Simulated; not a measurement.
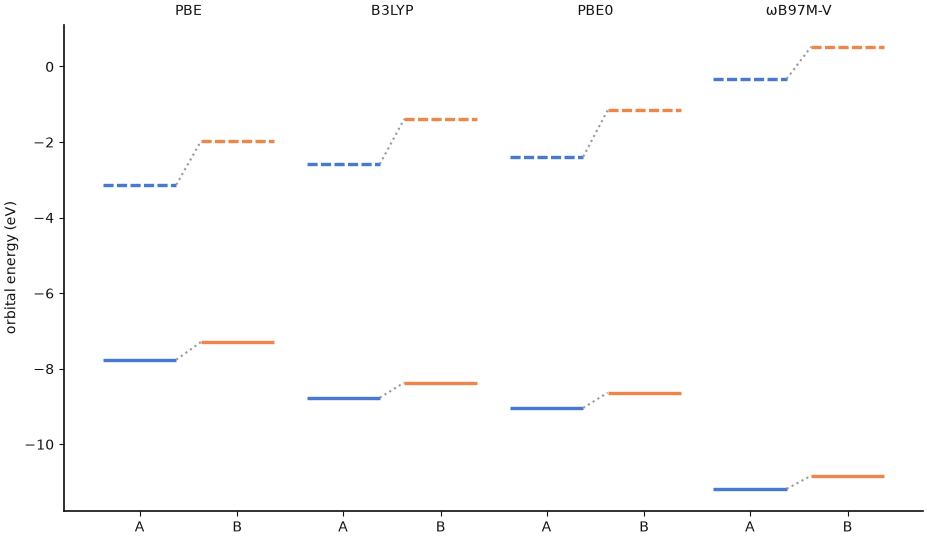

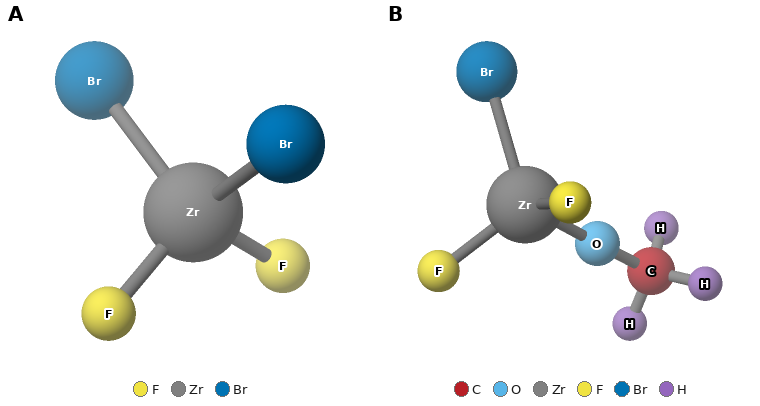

One change: A, ZrBr₂F₂ (SMILES [F][Zr]([F])([Br])[Br]), becomes B, CH₃BrF₂OZr (SMILES C[O][Zr]([F])([F])[Br]). Br on Zr is replaced by CH₃O (bound through O). HOMO (solid) and LUMO (dashed) computed in def2-TZVPP at PBE0-D4/def2-TZVP geometries, both minima by their frequencies, gas phase. Empty levels above zero depend strongly on the basis.

What does the change do to HOMO and LUMO?

PBE: the HOMO rises by 0.46 eV, the LUMO rises by 1.15 eV, and the separation goes from 4.63 to 5.31 eV. B3LYP: the HOMO rises by 0.40 eV, the LUMO rises by 1.20 eV, and the separation goes from 6.18 to 6.98 eV. PBE0: the HOMO rises by 0.40 eV, the LUMO rises by 1.23 eV, and the separation goes from 6.65 to 7.48 eV. ωB97M-V: the HOMO rises by 0.34 eV, the LUMO rises by 0.85 eV, and the separation goes from 10.85 to 11.36 eV.

Do the functionals agree on the effect?

They agree on the direction for both levels; the HOMO shift lies between 0.34 and 0.46 eV and the LUMO shift between 0.85 and 1.23 eV, while the separations themselves differ by up to 6.2 eV between functionals.

Note: core potentials past krypton; one conformer of each flexible molecule.
